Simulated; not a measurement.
# GaP/AlP: band offsets and transmission through a thin layer, part 3 of 6

Is the second crystal in GaP/AlP a barrier for electrons, for holes, or both? The lead is GaP zinc blende(001) and the layer set into it AlP zinc blende(001), on a common net of side 3.896 Å (+0.0 % and +0.0 % against typed lattice constants near PBE's). Layer spacings come from each crystal relaxed along the normal on that net, and the joins take bond lengths estimated from both crystals. The first steps treat the bulk crystals alone.

PBE DFT, plane waves, PAW files (the session's first sound run).

So far, gap on the k-mesh (eV): step 3 (the bulk crystal and its band edges, crystal GaP zinc blende(001)) 1.57; step 5 (the bulk crystal and its band edges, crystal AlP zinc blende(001)) 1.63. Also slowest decay in the lead, at its filling level (Å⁻¹): step 6 (transmission through the layer, stack GaP 14 / AlP 2 …) 0.0999.

**8. T(E) of the stack, stack GaP 14 / AlP 6, barrier thickness 8.25 Å**

Level of this step: PBE DFT, plane waves, PAW files; ballistic transmission by layer matching, the first crystal as both leads.

System of this step: GaP (14) / AlP (6). The cell holds 20 atoms: 10 P, 7 Ga and 3 Al. Cell: a = 3.896 Å, b = 3.896 Å, c = 27.508 Å, α = 90.0°, β = 90.0°, γ = 90.0°. Regions: 0: GaP, 14 atoms (7 P and 7 Ga); 1: AlP, 6 atoms (3 P and 3 Al). The structure's axis is c.

A thicker layer on the same net, with the same lead.

Input file input.yaml:

```yaml
crystal:
  lattice:
    - [3.8961583643, 0.0, 0.0]
    - [0.0, 3.8961583643, 0.0]
    - [0.0, 0.0, 27.5080528128]
  atoms:
    - { symbol: P, position: [0.5, 0.0, 0.0] }
    - { symbol: Ga, position: [0.5, 0.5, 0.0499898892] }
    - { symbol: P, position: [0.0, 0.5, 0.0999797783] }
    - { symbol: Ga, position: [0.0, 0.0, 0.1499696675] }
    - { symbol: P, position: [0.5, 0.0, 0.1999595566] }
    - { symbol: Ga, position: [0.5, 0.5, 0.2499494458] }
    - { symbol: P, position: [0.0, 0.5, 0.299939335] }
    - { symbol: Ga, position: [0.0, 0.0, 0.3499292241] }
    - { symbol: P, position: [0.5, 0.0, 0.3999191133] }
    - { symbol: Ga, position: [0.5, 0.5, 0.4499090025] }
    - { symbol: P, position: [0.0, 0.5, 0.4998988916] }
    - { symbol: Ga, position: [0.0, 0.0, 0.5498887808] }
    - { symbol: P, position: [0.5, 0.0, 0.5998786699] }
    - { symbol: Ga, position: [0.5, 0.5, 0.6498685591] }
    - { symbol: P, position: [0.0, 0.5, 0.7001898708] }
    - { symbol: Al, position: [0.0, 0.0, 0.7502136829] }
    - { symbol: P, position: [0.5, 0.0, 0.8002374951] }
    - { symbol: Al, position: [0.5, 0.5, 0.8502613073] }
    - { symbol: P, position: [0.0, 0.5, 0.9002851194] }
    - { symbol: Al, position: [0.0, 0.0, 0.9503089316] }
kpoints:
  mp_grid: { grid: [6, 6, 1] }
scf:
  occupations: { method: fixed }
  max_iter: 120
hamiltonian:
  xc: pbe
output:
  eigenvalues: true
  transmission:
    leads: [[6, 8]]
    kpoints: [[0.0, 0.0]]
    e_range: [-1.5, 3.6]
    de: 0.06
  write_potential: true
  write_density: true
  volumetric_format: npy
```

Started as:

```
$ dft run input.yaml --threads 8 --pin off --max-ram 20480MiB --backend cpu --events-out ev --progress --plain --runs-dir out
```

Numbers of over 12 decimals in the logs are rounded to 6 here.

The program printed:

```text
[...]
Crystal: 20 atoms, lattice volume = 417.574 Å³
Basis set: ecut = 420 eV, 8235 PW (Γ)
Bands: 95, of which v1, the nominal top of the filled ones, is band 75 counted from 1 (74 counted from 0)
Symmetry: 4 space group operations
[...]
k-points: 16 of 36
[...]
k-point 15: bands = [... 71 lower, 3.7140, 3.7153, 3.7197, 3.7223, 7.7429, 7.7556, 8.0662, 8.2410, ... 16 higher]
--- Transmission ---
  basis      : 137 plane waves across, 43 finite elements along
  points     : 1, as listed
[...]
channels       : 0.000000e0 a spin
[...]
slowest decay  : 0.0979 /Å at (0.0000, 0.0000)
  junction   : crystal 0 to crystal 0, 10.31 to 35.07 Å
    transmission   : 0.000000e0 a spin
[...]
[key lines of the parts left out:]
SCF converged after 8 iterations
Free energy (F): -35660.193195 eV
Fermi energy:    6.178204 eV
```

Elapsed: 14 s, on 8 threads of Arm Neoverse V2, shared host; peak memory 1.8 GiB; 1.7 min of CPU time.

At the listed wavevectors the lead's channels close after +0.06 eV and open again at +1.68 eV (grid energies). At +1.88 eV, 0.2 eV over the upper of these grid energies, the mean transmission is 0.96, and at -0.14 eV it is 0.84. In the worse lead the potential repeats within 0.6 meV, which the program lets pass.

**9. T(E) of the stack, stack GaP 14 / AlP 8, barrier thickness 11 Å**

System of this step: GaP (14) / AlP (8). The cell holds 22 atoms: 11 P, 7 Ga and 4 Al. Its edges and angles: a = 3.896 Å, b = 3.896 Å, c = 30.385 Å, α = 86.3°, β = 86.3°, γ = 90.0°. Regions: 0: GaP, 14 atoms (7 P and 7 Ga); 1: AlP, 8 atoms (4 P and 4 Al). The structure's axis is c.

A thicker layer on the same net, with the same lead.

Input file input.yaml:

```yaml
crystal:
  lattice:
    - [3.8961583643, 0.0, 0.0]
    - [0.0, 3.8961583643, 0.0]
    - [1.9480791822, 1.9480791822, 30.2601681466]
  atoms:
    - { symbol: P, position: [0.5, 0.0, 0.0] }
    - { symbol: Ga, position: [0.4772783068, 0.4772783068, 0.0454433863] }
    - { symbol: P, position: [-0.0454433863, 0.4545566137, 0.0908867726] }
    - { symbol: Ga, position: [-0.0681650795, -0.0681650795, 0.136330159] }
    - { symbol: P, position: [0.4091132274, -0.0908867726, 0.1817735453] }
    - { symbol: Ga, position: [0.3863915342, 0.3863915342, 0.2272169316] }
    - { symbol: P, position: [-0.136330159, 0.363669841, 0.2726603179] }
    - { symbol: Ga, position: [-0.1590518521, -0.1590518521, 0.3181037042] }
    - { symbol: P, position: [0.3182264547, -0.1817735453, 0.3635470906] }
    - { symbol: Ga, position: [0.2955047616, 0.2955047616, 0.4089904769] }
    - { symbol: P, position: [-0.2272169316, 0.2727830684, 0.4544338632] }
    - { symbol: Ga, position: [-0.2499386248, -0.2499386248, 0.4998772495] }
    - { symbol: P, position: [0.2273396821, -0.2726603179, 0.5453206358] }
    - { symbol: Ga, position: [0.2046179889, 0.2046179889, 0.5907640222] }
    - { symbol: P, position: [-0.3182543443, 0.1817456557, 0.6365086886] }
    - { symbol: Al, position: [-0.3409914563, -0.3409914563, 0.6819829127] }
    - { symbol: P, position: [0.1362714316, -0.3637285684, 0.7274571368] }
    - { symbol: Al, position: [0.1135343196, 0.1135343196, 0.7729313608] }
    - { symbol: P, position: [-0.4092027925, 0.0907972075, 0.8184055849] }
    - { symbol: Al, position: [-0.4319399045, -0.4319399045, 0.863879809] }
    - { symbol: P, position: [0.0453229835, -0.4546770165, 0.9093540331] }
    - { symbol: Al, position: [0.0225858714, 0.0225858714, 0.9548282572] }
kpoints:
  mp_grid: { grid: [6, 6, 1] }
scf:
  occupations: { method: fixed }
  max_iter: 120
hamiltonian:
  xc: pbe
output:
  eigenvalues: true
  transmission:
    leads: [[6, 8]]
    kpoints: [[0.0, 0.0]]
    e_range: [-1.5, 3.6]
    de: 0.06
  write_potential: true
  write_density: true
  volumetric_format: npy
```

The program printed:

```text
[...]
Crystal: 22 atoms, lattice volume = 459.351 Å³
Basis set: ecut = 420 eV, 9049 PW (Γ)
Bands: 101, of which v1, the nominal top of the filled ones, is band 79 counted from 1 (78 counted from 0)
Symmetry: 1 space group operations
k-points: 20 of 36 (time reversal used)
[...]
k-point 19: bands = [... 75 lower, 3.5628, 3.5778, 3.6306, 3.6308, 7.5898, 7.6563, 8.0034, 8.0468, ... 18 higher]
--- Transmission ---
  basis      : 137 plane waves across, 48 finite elements along
  points     : 1, as listed
[...]
channels       : 0.000000e0 a spin
[...]
slowest decay  : 0.0977 /Å at (0.0000, 0.0000)
  junction   : crystal 0 to crystal 0, 10.31 to 37.82 Å
    transmission   : 0.000000e0 a spin
[...]
[key lines of the parts left out:]
SCF converged after 8 iterations
Free energy (F): -36954.634567 eV
Fermi energy:    6.079525 eV
```

It took 19 s on 8 threads; peak memory 2.2 GiB.

One spin. Transmission, mean over the listed wavevectors against energy, zero at the highest filled level on the SCF mesh:

```
energy (eV)  transmission, mean over the listed wavevectors
     -1.500                                            2.97
     -1.020                                            2.78
     -0.480                                            1.51
      0.000                                           0.224
      0.480                                               0
      1.020                                               0
      1.500                                               0
      1.980                                            1.05
      2.520                                            1.99
      2.580                                            1.99
      3.000                                           0.902
      3.480                                           1.000
```

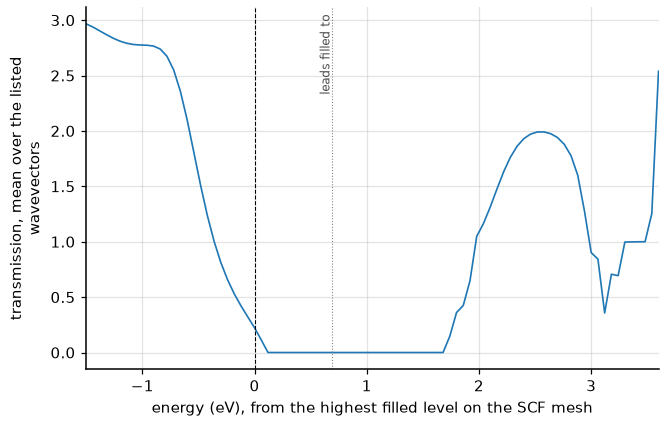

Transmission, mean over the listed wavevectors, plotted against energy.

At the listed wavevectors the lead's channels close after +0.06 eV and open again at +1.68 eV (grid energies). At +1.88 eV, 0.2 eV over the upper of these grid energies, the mean transmission is 0.50, and at -0.14 eV it is 0.46. In the worse lead the potential repeats within 0.7 meV, which the program lets pass.

**10. Transmission through the layer, stack GaP 14 / AlP 10, barrier thickness 13.75 Å**

System of this step: GaP (14) / AlP (10). The cell holds 24 atoms: 12 P, 7 Ga and 5 Al. Cell: a = 3.896 Å, b = 3.896 Å, c = 33.012 Å, α = 90.0°, β = 90.0°, γ = 90.0°. Regions: 0: GaP, 14 atoms (7 P and 7 Ga); 1: AlP, 10 atoms (5 P and 5 Al). The structure's axis is c.

A thicker layer on the same net, with the same lead.

Input file input.yaml:

```yaml
crystal:
  lattice:
    - [3.8961583643, 0.0, 0.0]
    - [0.0, 3.8961583643, 0.0]
    - [0.0, 0.0, 33.0122834804]
  atoms:
    - { symbol: P, position: [0.5, 0.0, 0.0] }
    - { symbol: Ga, position: [0.5, 0.5, 0.0416549347] }
    - { symbol: P, position: [0.0, 0.5, 0.0833098693] }
    - { symbol: Ga, position: [0.0, 0.0, 0.124964804] }
    - { symbol: P, position: [0.5, 0.0, 0.1666197386] }
    - { symbol: Ga, position: [0.5, 0.5, 0.2082746733] }
    - { symbol: P, position: [0.0, 0.5, 0.2499296079] }
    - { symbol: Ga, position: [0.0, 0.0, 0.2915845426] }
    - { symbol: P, position: [0.5, 0.0, 0.3332394772] }
    - { symbol: Ga, position: [0.5, 0.5, 0.3748944119] }
    - { symbol: P, position: [0.0, 0.5, 0.4165493465] }
    - { symbol: Ga, position: [0.0, 0.0, 0.4582042812] }
    - { symbol: P, position: [0.5, 0.0, 0.4998592159] }
    - { symbol: Ga, position: [0.5, 0.5, 0.5415141505] }
    - { symbol: P, position: [0.0, 0.5, 0.5834452487] }
    - { symbol: Al, position: [0.0, 0.0, 0.6251284502] }
    - { symbol: P, position: [0.5, 0.0, 0.6668116518] }
    - { symbol: Al, position: [0.5, 0.5, 0.7084948534] }
    - { symbol: P, position: [0.0, 0.5, 0.750178055] }
    - { symbol: Al, position: [0.0, 0.0, 0.7918612566] }
    - { symbol: P, position: [0.5, 0.0, 0.8335444581] }
    - { symbol: Al, position: [0.5, 0.5, 0.8752276597] }
    - { symbol: P, position: [0.0, 0.5, 0.9169108613] }
    - { symbol: Al, position: [0.0, 0.0, 0.9585940629] }
kpoints:
  mp_grid: { grid: [6, 6, 1] }
scf:
  occupations: { method: fixed }
  max_iter: 120
hamiltonian:
  xc: pbe
output:
  eigenvalues: true
  transmission:
    leads: [[6, 8]]
    kpoints: [[0.0, 0.0]]
    e_range: [-1.5, 3.6]
    de: 0.06
  write_potential: true
  write_density: true
  volumetric_format: npy
```

The program printed:

```text
[...]
Crystal: 24 atoms, lattice volume = 501.128 Å³
Basis set: ecut = 420 eV, 9887 PW (Γ)
Bands: 107, of which v1, the nominal top of the filled ones, is band 83 counted from 1 (82 counted from 0)
Symmetry: 4 space group operations
[...]
k-points: 16 of 36
[...]
k-point 15: bands = [... 79 lower, 3.5546, 3.5562, 3.5595, 3.5615, 7.4718, 7.4798, 7.9296, 8.0783, ... 20 higher]
--- Transmission ---
  basis      : 137 plane waves across, 51 finite elements along
  points     : 1, as listed
[...]
channels       : 0.000000e0 a spin
[...]
slowest decay  : 0.0954 /Å at (0.0000, 0.0000)
  junction   : crystal 0 to crystal 0, 10.31 to 40.57 Å
    transmission   : 0.000000e0 a spin
[...]
[key lines of the parts left out:]
SCF converged after 8 iterations
Free energy (F): -38249.076207 eV
Fermi energy:    5.999545 eV
```

The job ended after 19 s (8 threads; peak memory 2.3 GiB).

One spin. Transmission, mean over the listed wavevectors against energy, zero at the highest filled level on the SCF mesh:

```
energy (eV)  transmission, mean over the listed wavevectors
    -1.5000                                            2.86
    -1.2600                                            2.97
    -1.0200                                            2.79
    -0.7800                                            2.69
    -0.4800                                            1.45
    -0.2400                                           0.391
     0.0000                                           0.109
     0.2400                                               0
     0.4800                                               0
     0.7200                                               0
     1.0200                                               0
     1.2600                                               0
     1.5000                                               0
     1.7400                                          0.0141
     1.9800                                            1.19
     2.2200                                            1.68
     2.4000                                            1.89
     2.5200                                            1.87
     2.7600                                            1.86
     3.0000                                           0.950
     3.2400                                           0.739
     3.4800                                           1.000
```

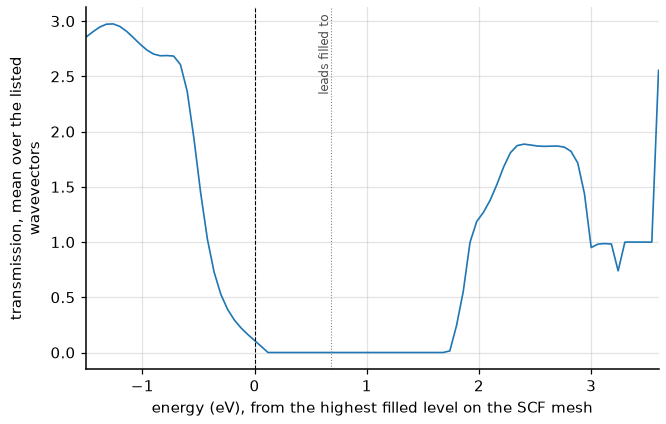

Transmission, mean over the listed wavevectors, plotted against energy.

At the listed wavevectors the lead's channels close after +0.06 eV and open again at +1.74 eV (grid energies). At +1.94 eV, 0.2 eV over the upper of these grid energies, the mean transmission is 1.1, and at -0.14 eV it is 0.25. In the worse lead the potential repeats within 0.6 meV, which the program lets pass.

**11. T(E) of the stack, stack GaP 14 / AlP 12, barrier thickness 16.5 Å**

System of this step: GaP (14) / AlP (12). The cell holds 26 atoms: 13 P, 7 Ga and 6 Al. Its edges and angles: a = 3.896 Å, b = 3.896 Å, c = 35.870 Å, α = 86.9°, β = 86.9°, γ = 90.0°. Regions: 0: GaP, 14 atoms (7 P and 7 Ga); 1: AlP, 12 atoms (6 P and 6 Al). The structure's axis is c.

A thicker layer on the same net, with the same lead.

Input file input.yaml:

```yaml
crystal:
  lattice:
    - [3.8961583643, 0.0, 0.0]
    - [0.0, 3.8961583643, 0.0]
    - [1.9480791822, 1.9480791822, 35.7643988142]
  atoms:
    - { symbol: P, position: [0.5, 0.0, 0.0] }
    - { symbol: Ga, position: [0.4807752324, 0.4807752324, 0.0384495352] }
    - { symbol: P, position: [-0.0384495352, 0.4615504648, 0.0768990704] }
    - { symbol: Ga, position: [-0.0576743028, -0.0576743028, 0.1153486056] }
    - { symbol: P, position: [0.4231009296, -0.0768990704, 0.1537981408] }
    - { symbol: Ga, position: [0.403876162, 0.403876162, 0.192247676] }
    - { symbol: P, position: [-0.1153486056, 0.3846513944, 0.2306972112] }
    - { symbol: Ga, position: [-0.1345733732, -0.1345733732, 0.2691467464] }
    - { symbol: P, position: [0.3462018592, -0.1537981408, 0.3075962816] }
    - { symbol: Ga, position: [0.3269770916, 0.3269770916, 0.3460458168] }
    - { symbol: P, position: [-0.192247676, 0.307752324, 0.384495352] }
    - { symbol: Ga, position: [-0.2114724436, -0.2114724436, 0.4229448872] }
    - { symbol: P, position: [0.2693027888, -0.2306972112, 0.4613944224] }
    - { symbol: Ga, position: [0.2500780212, 0.2500780212, 0.4998439576] }
    - { symbol: P, position: [-0.2692742026, 0.2307257974, 0.5385484052] }
    - { symbol: Al, position: [-0.2885120161, -0.2885120161, 0.5770240321] }
    - { symbol: P, position: [0.1922501705, -0.3077498295, 0.6154996591] }
    - { symbol: Al, position: [0.173012357, 0.173012357, 0.653975286] }
    - { symbol: P, position: [-0.3462254565, 0.1537745435, 0.692450913] }
    - { symbol: Al, position: [-0.36546327, -0.36546327, 0.73092654] }
    - { symbol: P, position: [0.1152989165, -0.3847010835, 0.7694021669] }
    - { symbol: Al, position: [0.0960611031, 0.0960611031, 0.8078777939] }
    - { symbol: P, position: [-0.4231767104, 0.0768232896, 0.8463534208] }
    - { symbol: Al, position: [-0.4424145239, -0.4424145239, 0.8848290478] }
    - { symbol: P, position: [0.0383476626, -0.4616523374, 0.9233046747] }
    - { symbol: Al, position: [0.0191098492, 0.0191098492, 0.9617803017] }
kpoints:
  mp_grid: { grid: [6, 6, 1] }
scf:
  occupations: { method: fixed }
  max_iter: 120
hamiltonian:
  xc: pbe
output:
  eigenvalues: true
  transmission:
    leads: [[6, 8]]
    kpoints: [[0.0, 0.0]]
    e_range: [-1.5, 3.6]
    de: 0.06
  write_potential: true
  write_density: true
  volumetric_format: npy
```

The program printed:

```text
[...]
Crystal: 26 atoms, lattice volume = 542.905 Å³
Basis set: ecut = 420 eV, 10723 PW (Γ)
Bands: 113, of which v1, the nominal top of the filled ones, is band 87 counted from 1 (86 counted from 0)
Symmetry: 1 space group operations
k-points: 20 of 36 (time reversal used)
[...]
k-point 19: bands = [... 83 lower, 3.4502, 3.4614, 3.4965, 3.4965, 7.3682, 7.4053, 7.7432, 7.9019, ... 22 higher]
--- Transmission ---
  basis      : 137 plane waves across, 55 finite elements along
  points     : 1, as listed
[...]
channels       : 0.000000e0 a spin
[...]
slowest decay  : 0.0953 /Å at (0.0000, 0.0000)
  junction   : crystal 0 to crystal 0, 10.31 to 43.32 Å
    transmission   : 0.000000e0 a spin
[...]
[key lines of the parts left out:]
SCF converged after 8 iterations
Free energy (F): -39543.518333 eV
Fermi energy:    5.933268 eV
```

Run time: 26 s. Hardware: 8 threads; peak memory 2.7 GiB; 3.4 min of CPU time.

At the listed wavevectors the lead's channels close after +0.06 eV and open again at +1.74 eV (grid energies). At +1.94 eV, 0.2 eV over the upper of these grid energies, the mean transmission is 0.78, and at -0.14 eV it is 0.13. In the worse lead the potential repeats within 0.7 meV, which the program lets pass.

(Part 3 of 6 ends here.)

[Logs are printed without paths, hosts, clocks, repeated set-up lines and the standing remarks that a program may print on its own settings, such as how far it seeks lower states.]

[Hosts, paths, dates, database ids (printed as entryN), source tags and the programs' standing remarks are cut or masked in the printed files.]
